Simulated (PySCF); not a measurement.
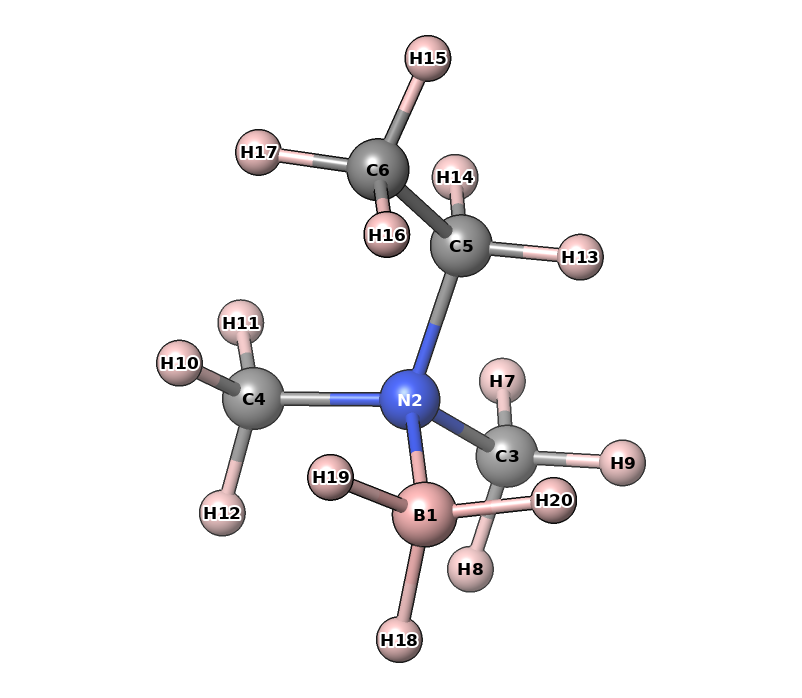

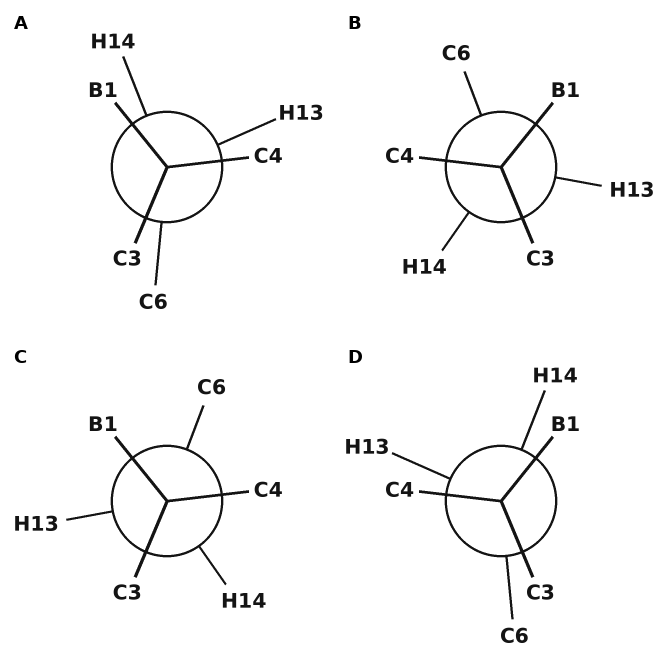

Depth is shown by fading: the farther an atom, the more it takes the colour of the background. Bonds that would overlap in a projection are set slightly apart. Computed geometry: PBE0-D3(BJ)/def2-SVP optimisation. No frequency run is at hand to confirm it as a minimum.

**Which Newman projection shows the view along N2–C5, with N2 in front?**

B. The torsion angle C3–N2–C5–C6 is −178°, antiperiplanar (anti).

Timing: the PBE0-D3(BJ)/def2-SVP geometry optimisation behind this (20 atoms in its input) took 4.6 min (wall time) on one thread of AMD EPYC, with a peak memory of 0.63 GiB. The host was shared with other jobs.
